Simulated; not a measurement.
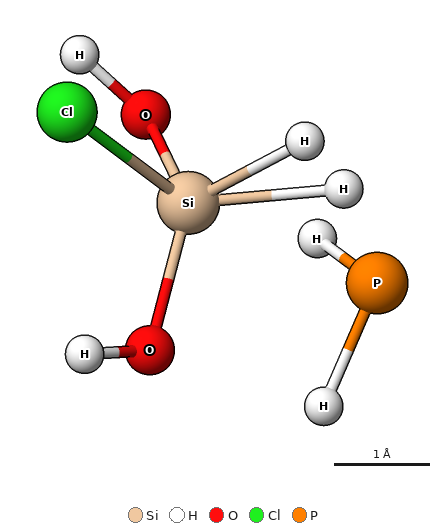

The structure as given in the input (ball-and-stick view, seen at a tilt). Bond lengths as drawn: Cl–Si 2.17 Å, H–O 0.97 Å, H–P 1.41 Å, H–Si 1.65 to 1.67 Å and O–Si 1.65 Å.

## Molecular dynamics of SiPH6ClO2 (part 1 of 4)

- system: SiPH6ClO2
- method: RKS CAM-B3LYP-D4/def2-SVP

It belongs to a series of runs on one base structure; here: dynamics from the highest image of the converged band.

## The input
```yaml
crystal:
  periodic: [false, false, false]
  atoms:
    - { symbol: Si, position_ang: [0.279224, 0.228851, 0.113834] }
    - { symbol: H, position_ang: [-0.020803, -0.167184, 1.708357] }
    - { symbol: O, position_ang: [1.69789, -0.349929, -0.48865] }
    - { symbol: H, position_ang: [1.594639, -1.231323, -0.875473] }
    - { symbol: O, position_ang: [-0.77312, 1.320695, -0.527624] }
    - { symbol: H, position_ang: [-1.545391, 0.891383, -0.923009] }
    - { symbol: Cl, position_ang: [-0.907422, -1.537422, -0.287386] }
    - { symbol: P, position_ang: [1.536198, 2.120237, 1.234544] }
    - { symbol: H, position_ang: [2.659206, 1.814394, 0.430356] }
    - { symbol: H, position_ang: [0.88954, 3.02227, 0.357438] }
    - { symbol: H, position_ang: [0.540141, 0.664028, 1.685515] }
basis:
  gaussian: { orbitals: def2-SVP }
hamiltonian:
  xc: cam_b3lyp
  dispersion: d4
md:
  timestep: 0.5
  n_steps: 200
  ensemble: nve
  temperature: 100.0
  initial_velocities: maxwell_boltzmann
  seed: 2416
```

Machine: 4 threads of AMD EPYC (Zen 5), 32 GiB of memory available, shared host.

Command:
```bash
dft run input.yaml --threads 4 --pin off --max-ram 5120MiB --backend cpu --events-out ev --progress --plain --runs-dir out
```

## What the program printed
```
Engine: dft, x86_64-unknown-linux-gnu
Functional definition: CAM-B3LYP
  parameter alpha = 0.19
  parameter beta = 0.46
  parameter omega = 0.33/bohr
  parameter ac = 0.81
  exchange = (1 - alpha - beta)*b88_x + beta*b88_x_sr(omega) + alpha*exact_x + beta*exact_x_lr(omega)
  correlation = (1 - ac)*vwn5_c + ac*lyp_c
1133 factors; integrals over basis functions are off by at most 3.2e-4 eV
402 factors; integrals over basis functions are off by at most 6.3e-7 eV
mean field evaluation 1: about -33861.2522 eV, gradient 6.2e1 eV
mean field evaluation 2: about -33856.1987 eV, gradient 8.3e1 eV
mean field evaluation 4: about -33868.0797 eV, gradient 1.5e0 eV
mean field evaluation 8: about -33868.0820 eV, gradient 9.6e-2 eV
mean field evaluation 16: about -33868.0821 eV, gradient 2.0e-5 eV
mean field -33868.08207588 eV, -1244.6290596779 hartree, gradient 2.0e-5 eV, S^2 0.000000; 0 other end points of the search recorded, 0 dependent functions left out
the calculation of the forces begins
reference -33868.08219433 eV, -1244.6290640310 hartree; 34, 34 occupied and 78, 78 virtual orbitals, 1133 factors
md step     0: t =     0.00 fs  T =   100.0 K  F+E_penalty+E_count = -33868.34555331 eV  E_kin = 0.116334 eV  conserved = -33868.22921931 eV  (27 SCF iters)
these checks for a lower state are left out or cut short: starts, cluster_reference, orbital_swaps, neighbouring_geometries, increment
1133 factors; integrals over basis functions are off by at most 3.2e-4 eV
402 factors; integrals over basis functions are off by at most 6.3e-7 eV
mean field -33868.08139069 eV, -1244.6290344977 hartree, gradient 1.2e-5 eV, S^2 0.000000; 0 other end points of the search recorded, 0 dependent functions left out
the calculation of the forces begins
reference -33868.08150916 eV, -1244.6290388516 hartree; 34, 34 occupied and 78, 78 virtual orbitals, 1133 factors
md step     1: t =     0.50 fs  T =    99.4 K  F+E_penalty+E_count = -33868.34488538 eV  E_kin = 0.115675 eV  conserved = -33868.22921088 eV  (26 SCF iters)
[... from here on the SCF iterations and repeated set-up lines of each step are left out, up to the last step ...]
md step     2: t =     1.00 fs  T =    97.9 K  F+E_penalty+E_count = -33868.34303204 eV  E_kin = 0.113846 eV  conserved = -33868.22918565 eV  (25 SCF iters)
md step     3: t =     1.50 fs  T =    95.6 K  F+E_penalty+E_count = -33868.34039154 eV  E_kin = 0.111238 eV  conserved = -33868.22915396 eV  (25 SCF iters)
md step     4: t =     2.00 fs  T =    93.1 K  F+E_penalty+E_count = -33868.33746568 eV  E_kin = 0.108339 eV  conserved = -33868.22912718 eV  (26 SCF iters)
md step     5: t =     2.50 fs  T =    90.7 K  F+E_penalty+E_count = -33868.33468248 eV  E_kin = 0.105570 eV  conserved = -33868.22911262 eV  (25 SCF iters)
md step     6: t =     3.00 fs  T =    88.7 K  F+E_penalty+E_count = -33868.33228136 eV  E_kin = 0.103171 eV  conserved = -33868.22911044 eV  (26 SCF iters)
md step     7: t =     3.50 fs  T =    87.0 K  F+E_penalty+E_count = -33868.33031089 eV  E_kin = 0.101197 eV  conserved = -33868.22911386 eV  (25 SCF iters)
md step     8: t =     4.00 fs  T =    85.6 K  F+E_penalty+E_count = -33868.32873203 eV  E_kin = 0.099619 eV  conserved = -33868.22911350 eV  (25 SCF iters)
md step     9: t =     4.50 fs  T =    84.6 K  F+E_penalty+E_count = -33868.32756503 eV  E_kin = 0.098463 eV  conserved = -33868.22910208 eV  (25 SCF iters)
md step    10: t =     5.00 fs  T =    84.2 K  F+E_penalty+E_count = -33868.32700247 eV  E_kin = 0.097924 eV  conserved = -33868.22907839 eV  (24 SCF iters)
md step    11: t =     5.50 fs  T =    84.6 K  F+E_penalty+E_count = -33868.32742889 eV  E_kin = 0.098381 eV  conserved = -33868.22904802 eV  (25 SCF iters)
md step    12: t =     6.00 fs  T =    86.2 K  F+E_penalty+E_count = -33868.32933700 eV  E_kin = 0.100317 eV  conserved = -33868.22902041 eV  (27 SCF iters)
md step    13: t =     6.50 fs  T =    89.6 K  F+E_penalty+E_count = -33868.33318371 eV  E_kin = 0.104179 eV  conserved = -33868.22900430 eV  (27 SCF iters)
md step    14: t =     7.00 fs  T =    94.8 K  F+E_penalty+E_count = -33868.33925923 eV  E_kin = 0.110256 eV  conserved = -33868.22900325 eV  (27 SCF iters)
md step    15: t =     7.50 fs  T =   102.0 K  F+E_penalty+E_count = -33868.34763935 eV  E_kin = 0.118626 eV  conserved = -33868.22901330 eV  (27 SCF iters)
md step    16: t =     8.00 fs  T =   111.1 K  F+E_penalty+E_count = -33868.35825094 eV  E_kin = 0.129226 eV  conserved = -33868.22902520 eV  (27 SCF iters)
md step    17: t =     8.50 fs  T =   122.1 K  F+E_penalty+E_count = -33868.37102176 eV  E_kin = 0.141994 eV  conserved = -33868.22902764 eV  (26 SCF iters)
md step    18: t =     9.00 fs  T =   135.0 K  F+E_penalty+E_count = -33868.38605023 eV  E_kin = 0.157037 eV  conserved = -33868.22901353 eV  (27 SCF iters)
md step    19: t =     9.50 fs  T =   150.2 K  F+E_penalty+E_count = -33868.40371474 eV  E_kin = 0.174732 eV  conserved = -33868.22898291 eV  (25 SCF iters)
md step    20: t =    10.00 fs  T =   168.2 K  F+E_penalty+E_count = -33868.42467151 eV  E_kin = 0.195729 eV  conserved = -33868.22894239 eV  (28 SCF iters)
md step    21: t =    10.50 fs  T =   189.8 K  F+E_penalty+E_count = -33868.44973367 eV  E_kin = 0.220829 eV  conserved = -33868.22890504 eV  (25 SCF iters)
md step    22: t =    11.00 fs  T =   215.6 K  F+E_penalty+E_count = -33868.47965222 eV  E_kin = 0.250766 eV  conserved = -33868.22888617 eV  (25 SCF iters)
md step    23: t =    11.50 fs  T =   245.8 K  F+E_penalty+E_count = -33868.51485967 eV  E_kin = 0.285960 eV  conserved = -33868.22889930 eV  (25 SCF iters)
md step    24: t =    12.00 fs  T =   280.5 K  F+E_penalty+E_count = -33868.55525529 eV  E_kin = 0.326305 eV  conserved = -33868.22894983 eV  (27 SCF iters)
md step    25: t =    12.50 fs  T =   319.0 K  F+E_penalty+E_count = -33868.60013025 eV  E_kin = 0.371101 eV  conserved = -33868.22902885 eV  (27 SCF iters, 3 dispersion substeps)
md step    26: t =    13.00 fs  T =   360.3 K  F+E_penalty+E_count = -33868.64830814 eV  E_kin = 0.419192 eV  conserved = -33868.22911567 eV  (27 SCF iters, 3 dispersion substeps)
md step    27: t =    13.50 fs  T =   403.4 K  F+E_penalty+E_count = -33868.69847700 eV  E_kin = 0.469292 eV  conserved = -33868.22918535 eV  (26 SCF iters, 3 dispersion substeps)
md step    28: t =    14.00 fs  T =   447.3 K  F+E_penalty+E_count = -33868.74958101 eV  E_kin = 0.520359 eV  conserved = -33868.22922203 eV  (27 SCF iters, 3 dispersion substeps)
md step    29: t =    14.50 fs  T =   491.6 K  F+E_penalty+E_count = -33868.80107528 eV  E_kin = 0.571848 eV  conserved = -33868.22922691 eV  (27 SCF iters, 3 dispersion substeps)
md step    30: t =    15.00 fs  T =   536.1 K  F+E_penalty+E_count = -33868.85291595 eV  E_kin = 0.623698 eV  conserved = -33868.22921761 eV  (27 SCF iters, 3 dispersion substeps)
md step    31: t =    15.50 fs  T =   581.2 K  F+E_penalty+E_count = -33868.90530258 eV  E_kin = 0.676084 eV  conserved = -33868.22921842 eV  (27 SCF iters, 3 dispersion substeps)
md step    32: t =    16.00 fs  T =   626.7 K  F+E_penalty+E_count = -33868.95832441 eV  E_kin = 0.729076 eV  conserved = -33868.22924796 eV  (27 SCF iters, 3 dispersion substeps)
md step    33: t =    16.50 fs  T =   672.5 K  F+E_penalty+E_count = -33869.01168586 eV  E_kin = 0.782377 eV  conserved = -33868.22930914 eV  (27 SCF iters, 3 dispersion substeps)
md step    34: t =    17.00 fs  T =   717.9 K  F+E_penalty+E_count = -33869.06460279 eV  E_kin = 0.835213 eV  conserved = -33868.22938982 eV  (27 SCF iters, 3 dispersion substeps)
md step    35: t =    17.50 fs  T =   762.0 K  F+E_penalty+E_count = -33869.11587327 eV  E_kin = 0.886410 eV  conserved = -33868.22946345 eV  (27 SCF iters, 3 dispersion substeps)
md step    36: t =    18.00 fs  T =   803.5 K  F+E_penalty+E_count = -33869.16420285 eV  E_kin = 0.934704 eV  conserved = -33868.22949926 eV  (26 SCF iters, 3 dispersion substeps)
md step    37: t =    18.50 fs  T =   841.8 K  F+E_penalty+E_count = -33869.20877829 eV  E_kin = 0.979299 eV  conserved = -33868.22947951 eV  (27 SCF iters, 3 dispersion substeps)
md step    38: t =    19.00 fs  T =   877.0 K  F+E_penalty+E_count = -33869.24970656 eV  E_kin = 1.020290 eV  conserved = -33868.22941698 eV  (27 SCF iters, 3 dispersion substeps)
md step    39: t =    19.50 fs  T =   909.9 K  F+E_penalty+E_count = -33869.28785970 eV  E_kin = 1.058506 eV  conserved = -33868.22935414 eV  (27 SCF iters, 3 dispersion substeps)
md step    40: t =    20.00 fs  T =   941.1 K  F+E_penalty+E_count = -33869.32416767 eV  E_kin = 1.094830 eV  conserved = -33868.22933798 eV  (26 SCF iters, 3 dispersion substeps)
md step    41: t =    20.50 fs  T =   970.9 K  F+E_penalty+E_count = -33869.35886831 eV  E_kin = 1.129487 eV  conserved = -33868.22938091 eV  (27 SCF iters, 3 dispersion substeps)
md step    42: t =    21.00 fs  T =   998.7 K  F+E_penalty+E_count = -33869.39129746 eV  E_kin = 1.161847 eV  conserved = -33868.22945029 eV  (28 SCF iters, 3 dispersion substeps)
md step    43: t =    21.50 fs  T =  1023.7 K  F+E_penalty+E_count = -33869.42038482 eV  E_kin = 1.190894 eV  conserved = -33868.22949049 eV  (27 SCF iters, 3 dispersion substeps)
md step    44: t =    22.00 fs  T =  1045.3 K  F+E_penalty+E_count = -33869.44548660 eV  E_kin = 1.216021 eV  conserved = -33868.22946584 eV  (27 SCF iters, 3 dispersion substeps)
md step    45: t =    22.50 fs  T =  1063.8 K  F+E_penalty+E_count = -33869.46693980 eV  E_kin = 1.237558 eV  conserved = -33868.22938186 eV  (27 SCF iters, 3 dispersion substeps)
md step    46: t =    23.00 fs  T =  1080.3 K  F+E_penalty+E_count = -33869.48599816 eV  E_kin = 1.256722 eV  conserved = -33868.22927605 eV  (27 SCF iters, 3 dispersion substeps)
md step    47: t =    23.50 fs  T =  1096.0 K  F+E_penalty+E_count = -33869.50425595 eV  E_kin = 1.275061 eV  conserved = -33868.22919540 eV  (27 SCF iters, 3 dispersion substeps)
md step    48: t =    24.00 fs  T =  1112.1 K  F+E_penalty+E_count = -33869.52292478 eV  E_kin = 1.293753 eV  conserved = -33868.22917205 eV  (27 SCF iters, 3 dispersion substeps)
md step    49: t =    24.50 fs  T =  1128.8 K  F+E_penalty+E_count = -33869.54233455 eV  E_kin = 1.313125 eV  conserved = -33868.22920997 eV  (27 SCF iters, 3 dispersion substeps)
md step    50: t =    25.00 fs  T =  1145.5 K  F+E_penalty+E_count = -33869.56186903 eV  E_kin = 1.332586 eV  conserved = -33868.22928343 eV  (27 SCF iters, 3 dispersion substeps)
md step    51: t =    25.50 fs  T =  1161.3 K  F+E_penalty+E_count = -33869.58036207 eV  E_kin = 1.351015 eV  conserved = -33868.22934735 eV  (27 SCF iters, 3 dispersion substeps)
md step    52: t =    26.00 fs  T =  1175.4 K  F+E_penalty+E_count = -33869.59679173 eV  E_kin = 1.367432 eV  conserved = -33868.22935943 eV  (27 SCF iters, 3 dispersion substeps)
md step    53: t =    26.50 fs  T =  1187.6 K  F+E_penalty+E_count = -33869.61092739 eV  E_kin = 1.381621 eV  conserved = -33868.22930687 eV  (27 SCF iters, 3 dispersion substeps)
md step    54: t =    27.00 fs  T =  1198.5 K  F+E_penalty+E_count = -33869.62352180 eV  E_kin = 1.394302 eV  conserved = -33868.22921933 eV  (25 SCF iters, 3 dispersion substeps)
md step    55: t =    27.50 fs  T =  1209.2 K  F+E_penalty+E_count = -33869.63585983 eV  E_kin = 1.406706 eV  conserved = -33868.22915337 eV  (25 SCF iters, 3 dispersion substeps)
md step    56: t =    28.00 fs  T =  1220.4 K  F+E_penalty+E_count = -33869.64891371 eV  E_kin = 1.419761 eV  conserved = -33868.22915250 eV  (25 SCF iters, 3 dispersion substeps)
md step    57: t =    28.50 fs  T =  1232.2 K  F+E_penalty+E_count = -33869.66269636 eV  E_kin = 1.433483 eV  conserved = -33868.22921384 eV  (26 SCF iters, 3 dispersion substeps)
md step    58: t =    29.00 fs  T =  1243.8 K  F+E_penalty+E_count = -33869.67630728 eV  E_kin = 1.447016 eV  conserved = -33868.22929092 eV  (26 SCF iters, 3 dispersion substeps)
md step    59: t =    29.50 fs  T =  1254.4 K  F+E_penalty+E_count = -33869.68862538 eV  E_kin = 1.459296 eV  conserved = -33868.22932982 eV  (26 SCF iters, 3 dispersion substeps)
md step    60: t =    30.00 fs  T =  1263.4 K  F+E_penalty+E_count = -33869.69909863 eV  E_kin = 1.469789 eV  conserved = -33868.22930995 eV  (26 SCF iters, 3 dispersion substeps)
md step    61: t =    30.50 fs  T =  1271.2 K  F+E_penalty+E_count = -33869.70807394 eV  E_kin = 1.478827 eV  conserved = -33868.22924659 eV  (27 SCF iters, 3 dispersion substeps)
md step    62: t =    31.00 fs  T =  1278.6 K  F+E_penalty+E_count = -33869.71656571 eV  E_kin = 1.487390 eV  conserved = -33868.22917617 eV  (27 SCF iters, 3 dispersion substeps)
md step    63: t =    31.50 fs  T =  1286.4 K  F+E_penalty+E_count = -33869.72568750 eV  E_kin = 1.496552 eV  conserved = -33868.22913595 eV  (27 SCF iters, 3 dispersion substeps)
md step    64: t =    32.00 fs  T =  1295.3 K  F+E_penalty+E_count = -33869.73606808 eV  E_kin = 1.506921 eV  conserved = -33868.22914740 eV  (28 SCF iters, 3 dispersion substeps)
md step    65: t =    32.50 fs  T =  1305.1 K  F+E_penalty+E_count = -33869.74751459 eV  E_kin = 1.518308 eV  conserved = -33868.22920656 eV  (27 SCF iters, 3 dispersion substeps)
md step    66: t =    33.00 fs  T =  1315.0 K  F+E_penalty+E_count = -33869.75907615 eV  E_kin = 1.529792 eV  conserved = -33868.22928366 eV  (31 SCF iters, 3 dispersion substeps)
md step    67: t =    33.50 fs  T =  1323.9 K  F+E_penalty+E_count = -33869.76950734 eV  E_kin = 1.540171 eV  conserved = -33868.22933626 eV  (32 SCF iters, 3 dispersion substeps)
md step    68: t =    34.00 fs  T =  1331.2 K  F+E_penalty+E_count = -33869.77792598 eV  E_kin = 1.548593 eV  conserved = -33868.22933330 eV  (32 SCF iters, 3 dispersion substeps)
md step    69: t =    34.50 fs  T =  1336.7 K  F+E_penalty+E_count = -33869.78428953 eV  E_kin = 1.555011 eV  conserved = -33868.22927833 eV  (32 SCF iters, 3 dispersion substeps)
md step    70: t =    35.00 fs  T =  1341.1 K  F+E_penalty+E_count = -33869.78934342 eV  E_kin = 1.560131 eV  conserved = -33868.22921263 eV  (31 SCF iters, 3 dispersion substeps)
md step    71: t =    35.50 fs  T =  1345.1 K  F+E_penalty+E_count = -33869.79402553 eV  E_kin = 1.564842 eV  conserved = -33868.22918307 eV  (31 SCF iters, 3 dispersion substeps)
md step    72: t =    36.00 fs  T =  1349.2 K  F+E_penalty+E_count = -33869.79877282 eV  E_kin = 1.569566 eV  conserved = -33868.22920632 eV  (31 SCF iters, 3 dispersion substeps)
md step    73: t =    36.50 fs  T =  1353.0 K  F+E_penalty+E_count = -33869.80327225 eV  E_kin = 1.574015 eV  conserved = -33868.22925709 eV  (31 SCF iters, 3 dispersion substeps)
md step    74: t =    37.00 fs  T =  1356.0 K  F+E_penalty+E_count = -33869.80681750 eV  E_kin = 1.577523 eV  conserved = -33868.22929495 eV  (31 SCF iters, 3 dispersion substeps)
md step    75: t =    37.50 fs  T =  1357.8 K  F+E_penalty+E_count = -33869.80891024 eV  E_kin = 1.579616 eV  conserved = -33868.22929446 eV  (31 SCF iters, 3 dispersion substeps)
md step    76: t =    38.00 fs  T =  1358.5 K  F+E_penalty+E_count = -33869.80963865 eV  E_kin = 1.580380 eV  conserved = -33868.22925884 eV  (31 SCF iters, 3 dispersion substeps)
md step    77: t =    38.50 fs  T =  1358.5 K  F+E_penalty+E_count = -33869.80962619 eV  E_kin = 1.580415 eV  conserved = -33868.22921069 eV  (31 SCF iters, 3 dispersion substeps)
md step    78: t =    39.00 fs  T =  1358.6 K  F+E_penalty+E_count = -33869.80967719 eV  E_kin = 1.580501 eV  conserved = -33868.22917578 eV  (31 SCF iters, 3 dispersion substeps)
md step    79: t =    39.50 fs  T =  1359.2 K  F+E_penalty+E_count = -33869.81036908 eV  E_kin = 1.581199 eV  conserved = -33868.22917041 eV  (31 SCF iters, 3 dispersion substeps)
md step    80: t =    40.00 fs  T =  1360.4 K  F+E_penalty+E_count = -33869.81179124 eV  E_kin = 1.582596 eV  conserved = -33868.22919527 eV  (31 SCF iters, 3 dispersion substeps)
md step    81: t =    40.50 fs  T =  1361.9 K  F+E_penalty+E_count = -33869.81353667 eV  E_kin = 1.584304 eV  conserved = -33868.22923297 eV  (31 SCF iters, 3 dispersion substeps)
md step    82: t =    41.00 fs  T =  1363.1 K  F+E_penalty+E_count = -33869.81496929 eV  E_kin = 1.585712 eV  conserved = -33868.22925682 eV  (31 SCF iters, 3 dispersion substeps)
md step    83: t =    41.50 fs  T =  1363.7 K  F+E_penalty+E_count = -33869.81565309 eV  E_kin = 1.586410 eV  conserved = -33868.22924291 eV  (27 SCF iters, 3 dispersion substeps)
md step    84: t =    42.00 fs  T =  1363.8 K  F+E_penalty+E_count = -33869.81571492 eV  E_kin = 1.586523 eV  conserved = -33868.22919171 eV  (24 SCF iters, 3 dispersion substeps)
md step    85: t =    42.50 fs  T =  1363.9 K  F+E_penalty+E_count = -33869.81584876 eV  E_kin = 1.586717 eV  conserved = -33868.22913173 eV  (25 SCF iters, 3 dispersion substeps)
md step    86: t =    43.00 fs  T =  1364.9 K  F+E_penalty+E_count = -33869.81689255 eV  E_kin = 1.587789 eV  conserved = -33868.22910314 eV  (25 SCF iters, 3 dispersion substeps)
md step    87: t =    43.50 fs  T =  1366.9 K  F+E_penalty+E_count = -33869.81925746 eV  E_kin = 1.590136 eV  conserved = -33868.22912162 eV  (25 SCF iters, 3 dispersion substeps)
md step    88: t =    44.00 fs  T =  1369.8 K  F+E_penalty+E_count = -33869.82270111 eV  E_kin = 1.593536 eV  conserved = -33868.22916497 eV  (25 SCF iters, 3 dispersion substeps)
md step    89: t =    44.50 fs  T =  1373.2 K  F+E_penalty+E_count = -33869.82665105 eV  E_kin = 1.597459 eV  conserved = -33868.22919241 eV  (25 SCF iters, 3 dispersion substeps)
md step    90: t =    45.00 fs  T =  1376.7 K  F+E_penalty+E_count = -33869.83079306 eV  E_kin = 1.601613 eV  conserved = -33868.22917974 eV  (25 SCF iters, 3 dispersion substeps)
md step    91: t =    45.50 fs  T =  1380.8 K  F+E_penalty+E_count = -33869.83542287 eV  E_kin = 1.606288 eV  conserved = -33868.22913472 eV  (24 SCF iters, 3 dispersion substeps)
md step    92: t =    46.00 fs  T =  1385.9 K  F+E_penalty+E_count = -33869.84132058 eV  E_kin = 1.612234 eV  conserved = -33868.22908664 eV  (24 SCF iters, 3 dispersion substeps)
md step    93: t =    46.50 fs  T =  1392.7 K  F+E_penalty+E_count = -33869.84929340 eV  E_kin = 1.620228 eV  conserved = -33868.22906513 eV  (24 SCF iters, 3 dispersion substeps)
md step    94: t =    47.00 fs  T =  1401.7 K  F+E_penalty+E_count = -33869.85971032 eV  E_kin = 1.630626 eV  conserved = -33868.22908386 eV  (24 SCF iters, 3 dispersion substeps)
md step    95: t =    47.50 fs  T =  1412.4 K  F+E_penalty+E_count = -33869.87228345 eV  E_kin = 1.643148 eV  conserved = -33868.22913502 eV  (24 SCF iters, 3 dispersion substeps)
md step    96: t =    48.00 fs  T =  1424.3 K  F+E_penalty+E_count = -33869.88618696 eV  E_kin = 1.656994 eV  conserved = -33868.22919293 eV  (24 SCF iters, 3 dispersion substeps)
md step    97: t =    48.50 fs  T =  1436.6 K  F+E_penalty+E_count = -33869.90045850 eV  E_kin = 1.671233 eV  conserved = -33868.22922525 eV  (31 SCF iters, 3 dispersion substeps)
md step    98: t =    49.00 fs  T =  1448.7 K  F+E_penalty+E_count = -33869.91451055 eV  E_kin = 1.685302 eV  conserved = -33868.22920887 eV  (31 SCF iters, 3 dispersion substeps)
md step    99: t =    49.50 fs  T =  1460.7 K  F+E_penalty+E_count = -33869.92849101 eV  E_kin = 1.699343 eV  conserved = -33868.22914777 eV  (31 SCF iters, 3 dispersion substeps)
md step   100: t =    50.00 fs  T =  1473.5 K  F+E_penalty+E_count = -33869.94322550 eV  E_kin = 1.714147 eV  conserved = -33868.22907842 eV  (31 SCF iters, 3 dispersion substeps)
md step   101: t =    50.50 fs  T =  1487.6 K  F+E_penalty+E_count = -33869.95967247 eV  E_kin = 1.730621 eV  conserved = -33868.22905126 eV  (31 SCF iters, 3 dispersion substeps)
```

The CAM-B3LYP-D4/def2-SVP dynamics run behind this (11 atoms in its input) took 2.8 min on 4 threads of AMD EPYC 9R45 (Zen 5). The machine was shared, and the program was a development build.
